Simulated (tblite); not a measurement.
**Geometry relaxation, with input and output: C3H10BNSi**

- system: C3H10BNSi
- method: GFN2-xTB geometry optimisation, gas phase (tblite 0.8.0)

It belongs to a series of runs on one base structure; here: H on C replaced by BH2.

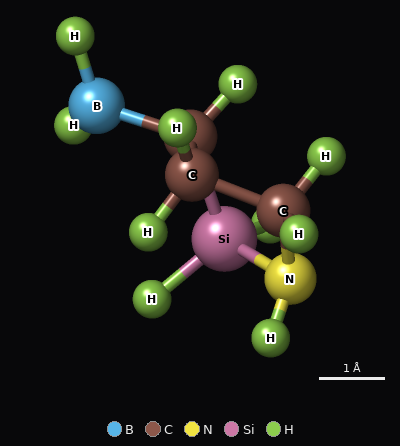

The starting structure (ball-and-stick view, seen at a tilt).

## Input file
```
{"job": {"kind": "relax", "xc": "GFN2-xTB", "basis": "xTB"}, "charge": 0, "multiplicity": 1}
B      2.203500    -0.060400     0.470000
C      0.834700     0.003700    -0.325300
C     -0.129900    -1.105400     0.089900
C     -1.392900    -0.675200    -0.642000
N     -1.824500     0.586900    -0.091000
Si    -0.267000     1.416200     0.249800
H      3.027000    -0.797800     0.048300
H      2.626800     0.978300     0.895200
H      1.002600     0.011900    -1.410100
H     -0.342300    -0.958600     1.175300
H      0.216600    -2.108000    -0.170800
H     -1.099500    -0.544300    -1.701300
H     -2.179900    -1.453100    -0.555800
H     -2.408100     0.512300     0.743600
H     -0.205600     1.570500     1.701300
H     -0.069200     2.632000    -0.488600
```

The first line tells a small driver script what to run in tblite; the rest is the geometry in Å.

Machine: 1 CPU thread, shared host.

Command:
```bash
OMP_NUM_THREADS=1 python <driver script> task.json out
```

## Output
```
step      E/eV     max force
  0    -472.78242    2.268
  1    -472.97133    1.747
  2    -473.15808    0.925
  3    -473.24571    0.695
  4    -473.29965    0.415
  5    -473.31657    0.372
  6    -473.34978    0.412
  7    -473.37575    0.437
  8    -473.40798    0.499
  9    -473.43810    0.534
 10    -473.47073    0.457
 11    -473.50233    0.456
 12    -473.53041    0.351
 13    -473.54954    0.316
 14    -473.56481    0.359
 15    -473.58400    0.380
 16    -473.60313    0.295
 17    -473.61665    0.289
 18    -473.62633    0.272
 19    -473.63665    0.263
 20    -473.64966    0.324
 21    -473.65896    0.797
 22    -473.67466    0.241
 23    -473.68932    0.259
 24    -473.70385    0.308
 25    -473.72363    0.351
 26    -473.74231    0.408
 27    -473.73143    1.165
 28    -473.75974    0.287
 29    -473.76342    0.186
 30    -473.77278    0.299
 31    -473.77701    0.279
 32    -473.78407    0.158
 33    -473.78777    0.169
 34    -473.79313    0.162
 35    -473.79755    0.170
 36    -473.80389    0.219
 37    -473.81163    0.249
 38    -473.82132    0.209
 39    -473.83127    0.248
 40    -473.84298    0.240
 41    -473.85197    0.438
 42    -473.86618    0.312
 43    -473.87929    0.305
 44    -473.89496    0.307
 45    -473.90569    0.238
 46    -473.91474    0.432
 47    -473.92046    0.366
 48    -473.92793    0.187
 49    -473.93374    0.181
 50    -473.94157    0.221
 51    -473.94682    0.198
 52    -473.94997    0.141
 53    -473.95181    0.089
 54    -473.95331    0.075
 55    -473.95421    0.070
 56    -473.95471    0.084
 57    -473.95513    0.067
 58    -473.95565    0.075
 59    -473.95620    0.074
 60    -473.95671    0.063
 61    -473.95717    0.044
 62    -473.95755    0.040
 63    -473.95785    0.038
 64    -473.95808    0.040
 65    -473.95826    0.038
 66    -473.95839    0.030
 67    -473.95850    0.031
 68    -473.95863    0.027
 69    -473.95876    0.027
 70    -473.95887    0.023
 71    -473.95897    0.021
 72    -473.95904    0.019
 73    -473.95910    0.019
 74    -473.95916    0.017
 75    -473.95921    0.021
 76    -473.95928    0.020
 77    -473.95936    0.027
 78    -473.95944    0.026
 79    -473.95947    0.017
 80    -473.95949    0.011
 81    -473.95951    0.010
 82    -473.95954    0.016
 83    -473.95958    0.021
 84    -473.95962    0.018
 85    -473.95965    0.011
 86    -473.95967    0.010
 87    -473.95969    0.014
 88    -473.95975    0.025
 89    -473.95982    0.028
 90    -473.95990    0.018
 91    -473.95996    0.018
 92    -473.96001    0.025
 93    -473.96005    0.023
 94    -473.96009    0.014
 95    -473.96013    0.011
 96    -473.96015    0.012
 97    -473.96017    0.015
 98    -473.96018    0.013
 99    -473.96020    0.007
```

## Trajectory as extended XYZ (Å, eV, eV/Å), 7 of the 100 frames kept, from step=0 to step=99
```
16
Properties=species:S:1:pos:R:3:forces:R:3 step=0 energy=-472.78242
B     2.2035   -0.0604    0.4700    1.0160   1.0540  -1.7320
C     0.8347    0.0037   -0.3253    0.5390   0.2080   1.2730
C    -0.1299   -1.1054    0.0899   -0.0330   0.0870  -0.1160
C    -1.3929   -0.6752   -0.6420   -0.6640  -1.2960   0.0030
N    -1.8245    0.5869   -0.0910    1.0050   1.0480   0.2150
Si   -0.2670    1.4162    0.2498   -1.3210   0.1570  -0.0430
H     3.0270   -0.7978    0.0483   -0.2350  -0.3010   0.6210
H     2.6268    0.9783    0.8952   -0.2740  -0.7160   0.3860
H     1.0026    0.0119   -1.4101    0.0400  -0.2280   0.3010
H    -0.3423   -0.9586    1.1753    0.3240  -0.8250  -0.5950
H     0.2166   -2.1080   -0.1708   -0.1100   0.0130   0.2220
H    -1.0995   -0.5443   -1.7013   -0.5860  -0.0090   0.3290
H    -2.1799   -1.4531   -0.5558    0.1360   0.4300  -0.1900
H    -2.4081    0.5123    0.7436    0.0890  -0.2370  -0.5500
H    -0.2056    1.5705    1.7013    0.1590   0.2040   0.1250
H    -0.0692    2.6320   -0.4886   -0.0860   0.4090  -0.2470
16
Properties=species:S:1:pos:R:3:forces:R:3 step=16 energy=-473.60313
B     2.3053   -0.0277    0.3920    0.2340  -0.0620   0.1120
C     0.8383    0.0718   -0.1265    0.2380  -0.1650  -0.0270
C    -0.0623   -1.1677    0.0047   -0.1210   0.0280  -0.0210
C    -1.4154   -0.7495   -0.5703   -0.0350   0.0040   0.0080
N    -1.7159    0.5935   -0.0873    0.1500   0.0200   0.1090
Si   -0.3131    1.5105    0.3294   -0.2790   0.0150   0.0240
H     2.9628   -0.9894    0.2173   -0.2330  -0.0440   0.0550
H     2.8446    0.8741    0.9122   -0.0870   0.0900  -0.0860
H     1.0048    0.1688   -1.2039    0.0890   0.1360  -0.2460
H    -0.2152   -1.4147    1.0547    0.1800  -0.0710   0.1030
H     0.3472   -2.0386   -0.5183   -0.0640   0.1050   0.1110
H    -1.3092   -0.7184   -1.6641   -0.2350   0.0220   0.0170
H    -2.2273   -1.4391   -0.3082    0.1910   0.0410  -0.0660
H    -2.5889    0.6918    0.3971   -0.1020  -0.0280  -0.0850
H    -0.1634    1.9645    1.7168   -0.0620  -0.0940   0.0310
H    -0.3000    2.6790   -0.5568    0.1340   0.0020  -0.0380
16
Properties=species:S:1:pos:R:3:forces:R:3 step=33 energy=-473.78777
B     2.2915   -0.0408    0.4335    0.0100  -0.0060   0.0120
C     0.8727    0.1196   -0.1858    0.0240  -0.0940   0.0490
C    -0.0013   -1.1400   -0.0985   -0.1020  -0.0330  -0.0400
C    -1.4336   -0.7812   -0.4737   -0.0960   0.0690  -0.0760
N    -1.7046    0.4925    0.1627    0.0580   0.0650  -0.0120
Si   -0.3300    1.5043    0.3505    0.0530   0.0030   0.0380
H     2.7433   -1.1153    0.5857   -0.0620   0.0620   0.1000
H     2.9540    0.8852    0.7055   -0.0310   0.0570  -0.0980
H     1.0675    0.3407   -1.2464   -0.0340  -0.0440   0.0320
H    -0.0244   -1.4911    0.9358    0.1560  -0.0160  -0.0640
H     0.3792   -1.9349   -0.7392    0.0030  -0.0890   0.0340
H    -1.5502   -0.7124   -1.5637    0.0390  -0.0120  -0.0820
H    -2.1452   -1.5340   -0.1140    0.0440   0.0040   0.0120
H    -2.6469    0.8218    0.0483   -0.0550   0.0220   0.0170
H    -0.2906    1.9385    1.7454    0.0500   0.0160   0.0460
H    -0.1890    2.6562   -0.5576   -0.0580  -0.0040   0.0310
16
Properties=species:S:1:pos:R:3:forces:R:3 step=50 energy=-473.94157
B     2.2239    0.0597    0.4533    0.1280   0.1660   0.0560
C     0.8881    0.0199   -0.3014    0.0090   0.0510   0.1060
C    -0.0148   -1.2070   -0.1767   -0.0670  -0.0030   0.0150
C    -1.4407   -0.7828   -0.5084   -0.0430   0.0540  -0.0450
N    -1.6466    0.4868    0.1624    0.0790   0.0110  -0.0150
Si   -0.2344    1.4245    0.4151    0.0200  -0.0350  -0.0150
H     2.4885   -0.7004    1.3139   -0.0780   0.1220  -0.1200
H     2.9778    0.9309    0.1918   -0.0460  -0.2080   0.0570
H     0.9951    0.2975   -1.3538   -0.0320  -0.0590  -0.0130
H     0.0079   -1.5745    0.8511    0.0500   0.0120  -0.0330
H     0.3046   -2.0120   -0.8392    0.0470  -0.0300  -0.0080
H    -1.5567   -0.6843   -1.5974   -0.0360   0.0090  -0.0140
H    -2.1873   -1.5003   -0.1531    0.0620  -0.0820  -0.0040
H    -2.5693    0.8640    0.0605   -0.1630   0.0540   0.0310
H    -0.1021    1.7237    1.8447    0.0280  -0.0050  -0.0230
H    -0.1415    2.6634   -0.3742    0.0440  -0.0570   0.0270
16
Properties=species:S:1:pos:R:3:forces:R:3 step=66 energy=-473.95839
B     2.2076    0.0906    0.4573   -0.0120   0.0020  -0.0030
C     0.8891    0.0224   -0.3204   -0.0200   0.0060   0.0010
C    -0.0129   -1.2038   -0.1938   -0.0130  -0.0080   0.0010
C    -1.4439   -0.7834   -0.5155   -0.0060   0.0050   0.0010
N    -1.6485    0.4867    0.1576    0.0290   0.0040  -0.0080
Si   -0.2291    1.4098    0.4258    0.0080   0.0050  -0.0160
H     2.3830   -0.5717    1.4071   -0.0050  -0.0140   0.0090
H     3.0314    0.8570    0.1321    0.0220   0.0100   0.0030
H     0.9808    0.2870   -1.3770    0.0190   0.0010  -0.0020
H     0.0229   -1.5774    0.8302    0.0070   0.0020   0.0050
H     0.3108   -2.0046   -0.8613    0.0090  -0.0090  -0.0040
H    -1.5769   -0.6848   -1.6028   -0.0090  -0.0010   0.0110
H    -2.1698   -1.5179   -0.1505    0.0030  -0.0050  -0.0090
H    -2.5805    0.8567    0.0891   -0.0220   0.0000   0.0210
H    -0.0773    1.6903    1.8566   -0.0050  -0.0050  -0.0090
H    -0.0942    2.6521   -0.3459   -0.0070   0.0050   0.0010
16
Properties=species:S:1:pos:R:3:forces:R:3 step=82 energy=-473.95954
B     2.2049    0.0847    0.4645    0.0010   0.0000   0.0000
C     0.8906    0.0288   -0.3233    0.0010   0.0050   0.0030
C    -0.0106   -1.1992   -0.2003   -0.0010   0.0010   0.0010
C    -1.4442   -0.7834   -0.5168   -0.0010   0.0000  -0.0030
N    -1.6457    0.4900    0.1493    0.0090  -0.0090   0.0080
Si   -0.2309    1.4179    0.4141    0.0110  -0.0070  -0.0090
H     2.3672   -0.5877    1.4104   -0.0030   0.0010   0.0020
H     3.0414    0.8430    0.1502   -0.0010   0.0050   0.0050
H     0.9968    0.2911   -1.3792   -0.0020   0.0010   0.0020
H     0.0280   -1.5730    0.8239    0.0050  -0.0030  -0.0040
H     0.3167   -1.9981   -0.8684   -0.0040  -0.0030  -0.0020
H    -1.5864   -0.6917   -1.6034   -0.0010   0.0050   0.0020
H    -2.1651   -1.5184   -0.1435   -0.0020  -0.0030  -0.0020
H    -2.5872    0.8407    0.1261   -0.0130   0.0080   0.0010
H    -0.0772    1.7036    1.8435    0.0010   0.0020   0.0030
H    -0.1059    2.6606   -0.3586    0.0000  -0.0010  -0.0080
16
Properties=species:S:1:pos:R:3:forces:R:3 step=99 energy=-473.96020
B     2.1965    0.0854    0.4795   -0.0020  -0.0050  -0.0020
C     0.8944    0.0261   -0.3282    0.0010  -0.0030  -0.0010
C    -0.0086   -1.2020   -0.2146    0.0010   0.0010   0.0010
C    -1.4451   -0.7818   -0.5121   -0.0020  -0.0030  -0.0010
N    -1.6413    0.4797    0.1784   -0.0010   0.0000  -0.0020
Si   -0.2262    1.4190    0.4035   -0.0010   0.0010  -0.0010
H     2.3441   -0.5878    1.4272    0.0030   0.0020   0.0020
H     3.0348    0.8482    0.1818   -0.0020   0.0020   0.0000
H     1.0125    0.2888   -1.3824   -0.0020   0.0050   0.0020
H     0.0389   -1.5902    0.8036    0.0010  -0.0030   0.0010
H     0.3114   -1.9921   -0.8969   -0.0020   0.0010   0.0020
H    -1.5965   -0.6719   -1.5956    0.0010   0.0040  -0.0050
H    -2.1626   -1.5231   -0.1456   -0.0020  -0.0040   0.0020
H    -2.5826    0.8330    0.1607    0.0050  -0.0020   0.0030
H    -0.0624    1.7312    1.8259   -0.0020   0.0040  -0.0050
H    -0.1148    2.6465   -0.3967    0.0050   0.0020   0.0030
```

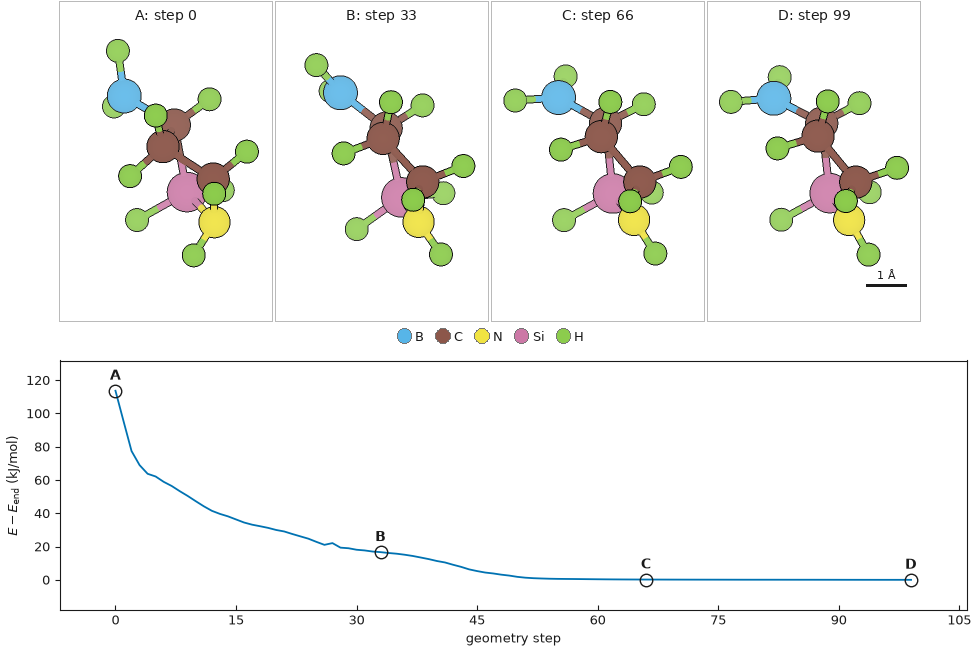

Frames of the relaxation (ball-and-stick view, seen at a tilt) above the curves, on which the letters mark them (steps are counted from 0).

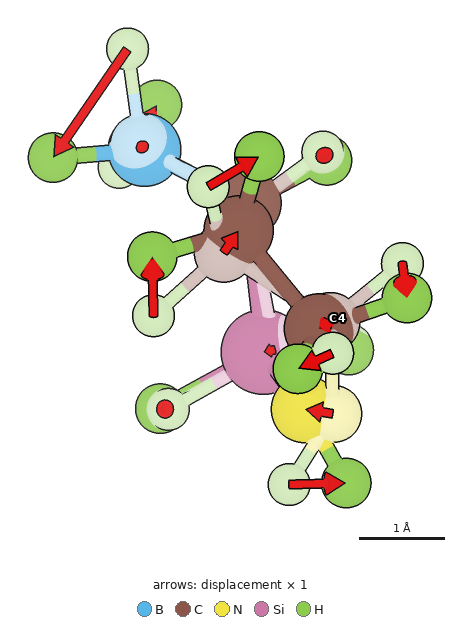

Start (faint) and end (solid) with the displacements as red arrows, at true length (ball-and-stick view, seen at a tilt). The two geometries are laid on each other by the best rigid fit. The atom that moves furthest after the best rigid fit is H7 (1.55 Å). By element the largest moves are H 1.55 Å, N 0.34 Å, C 0.32 Å, B 0.14 Å, Si 0.14 Å. Among the contacts that change: N5–Si6 1.797 → 1.713 Å, B1–C2 1.584 → 1.533 Å, C2–Si6 1.881 → 1.932 Å, Si6–H16 1.436 → 1.470 Å. Among the angles that change: Si6–N5–H14 112.0° → 125.7°, C4–N5–Si6 102.5° → 115.3°, Si6–C2–H9 112.7° → 104.8°. Over 99 geometry steps the energy falls by 113.6 kJ/mol. Largest force component: 1.7 eV/Å at the start, 0.005 eV/Å at the end. (Atoms are counted from 1 in the order of the input.)

## Key numbers

```json
{"quantity": "outcome", "value": "converged"}
{"quantity": "total energy", "value": "−473.9602 eV"}
{"quantity": "wall time", "value": "0.55 s"}
{"quantity": "peak memory", "value": "0.18 GiB"}
```
